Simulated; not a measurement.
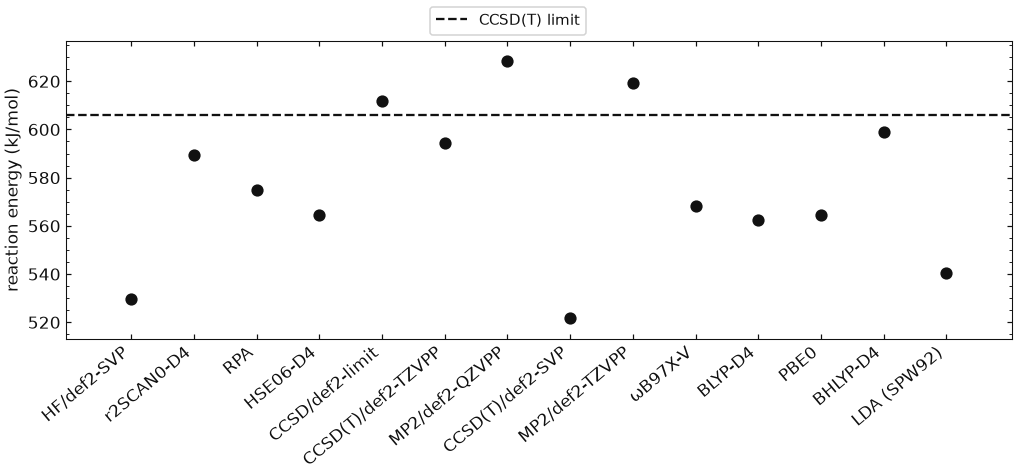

Electronic reaction energy of C₂H₅F₃Si (CC[Si](F)(F)F) → C₂H₅F₃Si (C[SiH2]C(F)(F)F) (SMILES in brackets) at several levels (functionals in def2-TZVPP unless a basis is named), isolated molecules at PBE0-D4 triple-zeta geometries, minima by their frequencies, no zero-point or thermal terms. The line is frozen-core CCSD(T) at the basis limit (MP2 extrapolated from triple and quadruple zeta, plus CCSD(T) less MP2 in a smaller set). RPA holds a correlation term that converges slowly with the basis, so part of the distance to the limit is basis error. No dispersion term is added to PBE0. The distance of HF/def2-SVP, CCSD(T)/def2-TZVPP, MP2/def2-QZVPP, CCSD(T)/def2-SVP and MP2/def2-TZVPP to the limit includes basis error. The limit lies 11.7 kJ/mol from CCSD(T)/def2-TZVPP, so the line itself is uncertain by a part of that.

What range do the values span, the line included?

From 521.6 kJ/mol (CCSD(T)/def2-SVP) to 628.3 kJ/mol (MP2/def2-QZVPP).

Give the values.

```csv
level,kJ/mol,less CCSD(T) limit
HF/def2-SVP,529.5,−76.5
r2SCAN0-D4,589.3,−16.6
RPA,574.8,−31.2
HSE06-D4,564.6,−41.3
CCSD/def2-limit,611.8,5.9
CCSD(T)/def2-TZVPP,594.2,−11.7
MP2/def2-QZVPP,628.3,22.3
CCSD(T)/def2-SVP,521.6,−84.3
MP2/def2-TZVPP,619.3,13.3
ωB97X-V,568.1,−37.8
BLYP-D4,562.2,−43.7
PBE0,564.6,−41.4
BHLYP-D4,598.9,−7.1
LDA (SPW92),540.4,−65.5
CCSD(T) limit,606.0,0.0
```
